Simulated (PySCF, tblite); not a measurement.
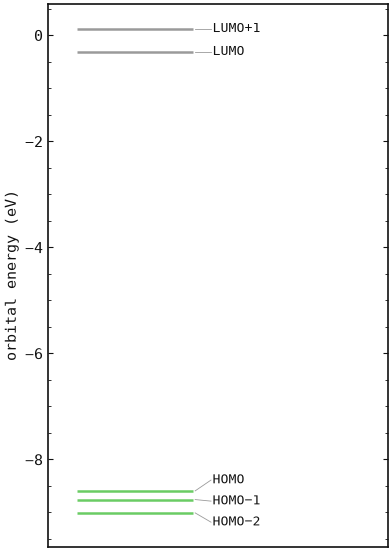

Kohn-Sham orbital energies near the frontier, CAM-B3LYP/def2-SVPD, PySCF, at a GFN2-xTB geometry (a minimum by its frequencies), isolated molecule; empty levels in grey, levels within 0.03 eV side by side.

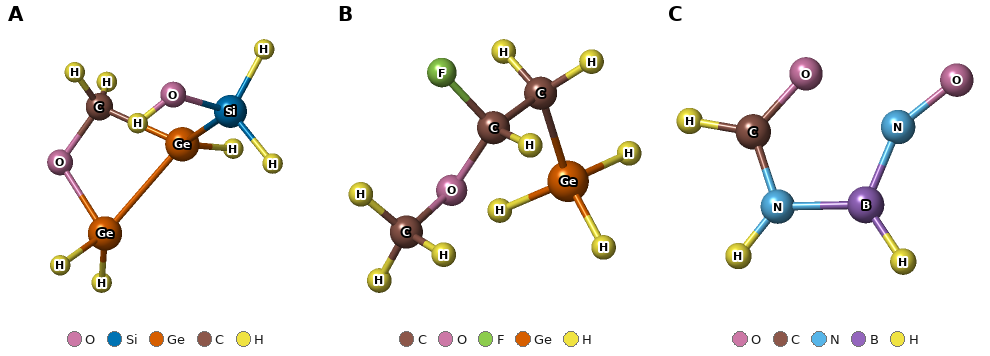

Which molecule has this level scheme? Choose among the lettered structures.

Structure A, CH₈Ge₂O₂Si, SMILES O[SiH2][Ge@@H]1[CH2][O][GeH2]1, singlet. HOMO −8.59 eV, LUMO −0.31 eV, separation 8.28 eV.

Known limits of this run: the tight-binding geometry is rougher than a DFT one and adds to the error; one conformer of a flexible molecule; empty levels above zero depend strongly on the basis.
